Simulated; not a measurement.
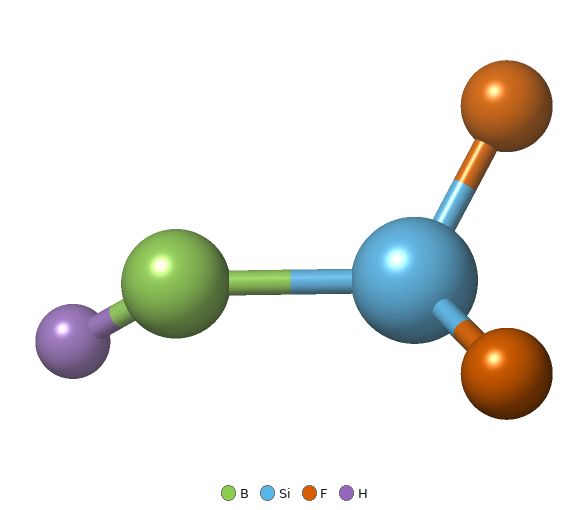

The picture shows a molecular structure as a ball-and-stick model. Every bond is drawn as one stick, whatever its order.

The computed structure is the end point of a PBE0-D4/def2-TZVP optimisation. No frequency run is at hand to confirm it as a minimum.

Describe the molecule.

It has 5 atoms: 1 boron, 2 fluorine, 1 hydrogen and 1 silicon (BF2HSi). SMILES: `B=[Si](F)F`. Among its groups: B–H bond. This geometry has Cs symmetry. Coordination, clear cases only: 1 B bent.

Cost: the PBE0-D4/def2-TZVP relaxation behind this (5 atoms in its input) took 13 s of wall time on 2 threads of Intel Xeon Platinum 8488C. The host was shared with other jobs. The program was a development build.
